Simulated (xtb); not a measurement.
## CH4F2NSi (charge −1): geometry relaxation (part 3 of 3)

CH4F2NSi, charge −1; GFN-FF, ALPB solvent aniline (xtb 6.7.1). The geometry comes from this level: PBE0-D4/def2-TZVP.

Geometry of the input (Å):
```
C  -0.7631  1.1609  -0.6673
Si 0.5131  -0.0626  -0.2223
N  0.0409  -1.0271  1.0797
F  0.8675  -0.8654  -1.5526
F  1.8911  0.6050  0.2090
H  -1.3410  1.6942  0.0797
H  -0.9756  1.4301  -1.6964
H  -0.8636  -1.4657  1.1129
H  0.7195  -1.5157  1.6402
```

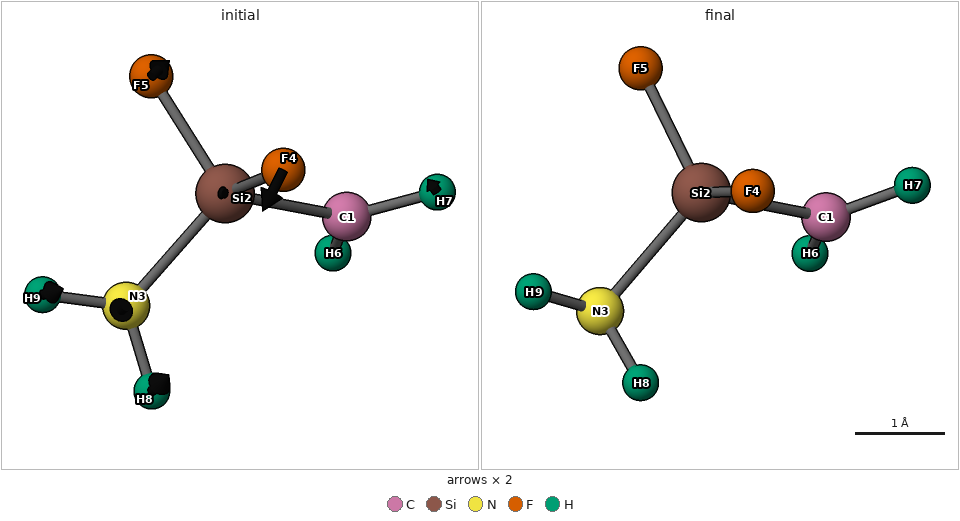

*Before (left) and after (right) the relaxation, at one scale (ball-and-stick view, seen at a tilt). The black arrows give the displacements, magnified 2 times.*

The largest move after the best rigid fit is that of F4, 0.27 Å. By element the largest moves are F 0.27 Å, H 0.21 Å, N 0.20 Å, Si 0.06 Å, C 0.01 Å. Distances before and after: Si2–N3 1.688 → 1.767 Å, C1–H6 1.085 → 1.070 Å, C1–Si2 1.823 → 1.835 Å, Si2–F4 1.594 → 1.603 Å. Among the angles that change: Si2–N3–H9 121.2° → 104.8°, Si2–N3–H8 121.8° → 106.0°, F4–Si2–F5 104.2° → 111.1°. After 16 geometry steps the energy has fallen by 0.268 eV. (Atoms are counted from 1 in the order of the input.)

Summary

```json
{"quantity": "outcome", "value": "converged"}
{"quantity": "total energy", "value": "−2.333355 hartree"}
{"quantity": "dispersion energy", "value": "−0.003671 hartree"}
{"quantity": "solvation energy", "value": "−0.094402 hartree"}
{"quantity": "peak memory", "value": "0.076 GiB"}
```

Time and hardware: the xtb run behind this (9 atoms in its input) needed 0.02 s of wall time on one thread of Arm Neoverse V1. Launch command: `xtb input.xyz --gff --alpb aniline --opt tight -c -1 --cma --pop | tee out.txt`. The host was shared, so the time is rough.
